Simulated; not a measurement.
# C2B3 (quartet): what the fields show

```yaml
atoms:
  - { symbol: B, position_ang: [-0.2011, -1.6474, -0.0380] }
  - { symbol: B, position_ang: [0.7485, 0.8481, 0.0236] }
  - { symbol: B, position_ang: [-0.7386, -0.0573, -0.0059] }
  - { symbol: C, position_ang: [0.7926, -0.5885, -0.0079] }
  - { symbol: C, position_ang: [-0.6014, 1.4452, 0.0282] }
```

Geometry: PBE0-D4/def2-SVP.

Method: UKS PBE0-D4/def2-TZVP.

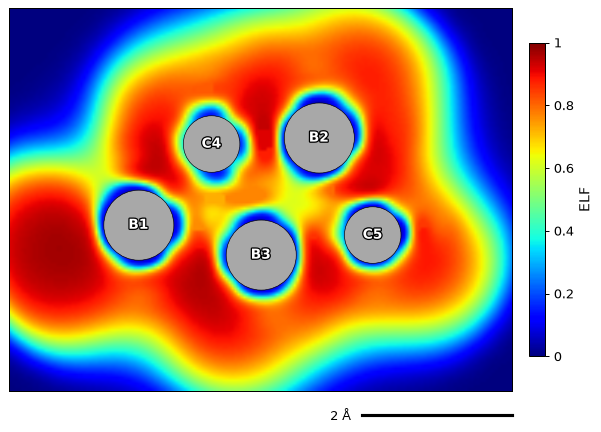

Figure 1. Electron localisation function on the molecular plane. Grey discs cover the atomic cores.

> What do the fields say about this system?

Atoms in the plane: B and C.
C–B (1.44 Å): the ELF peaks at about 0.90 between the atoms, as expected for localised, covalent bonding.
B–B (1.68 Å): the ELF peaks at about 0.85 between the atoms: a shared electron pair.
C–B (1.51 Å): the ELF peaks at about 0.90 between the atoms: a covalent bond.
C–B (1.62 Å): the ELF peaks at about 0.75 between the atoms, as expected for localised, covalent bonding.
B–B (1.74 Å): the ELF peaks at about 0.60 between the atoms.
The ELF also peaks beside B1, C5 and B2, away from the bonds: non-bonding electrons, paired or unpaired.

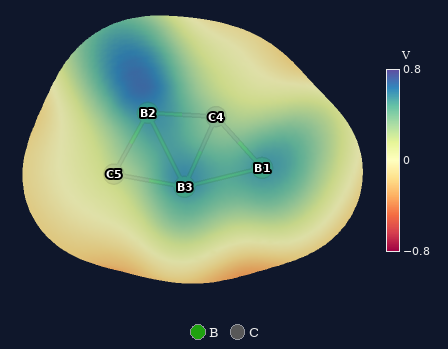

Figure 2. The molecular electrostatic potential painted on the density surface at 0.001 e/bohr³, seen at a tilt; red is negative and blue positive.

> Which sites attract a positive test charge, and which a negative one?

A positive charge is drawn to the negative regions and a negative charge to the positive ones. The most negative region (about −0.3 V, or −7 kcal/mol for a unit charge) lies over C5, the most positive (about +0.7 V, or +16 kcal/mol for a unit charge) over B2.

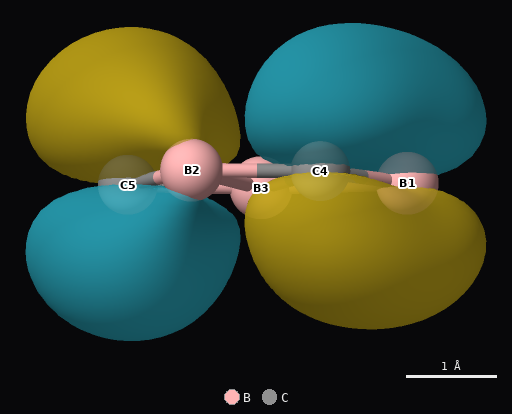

Figure 3. The HOMO−1 (α) at ±0.08 Å⁻³ᐟ² (yellow and cyan are the two phases), seen from one side.

> What is the character of this orbital?

By Hirshfeld shares it lies mainly on C5 (about 40 %), C4 (about 25 %), B1 (about 15 %) and B2 (about 10 %); it changes sign across the molecular plane (π type); π-bonding across B1–C4 and B2–B3; π-antibonding (a node) across B1–B3, B2–C4 and B3–C4. Its energy is −7.80 eV.

Timing: the PBE0-D4/def2-TZVP single point behind this (5 atoms in its input) took 1.6 s on 4 threads of Arm Neoverse V2. The command was `dft run in.yaml --threads 4 --pin off --events-out ev --progress --plain --max-ram 3916MiB`. The host was shared, and the program was a development build.
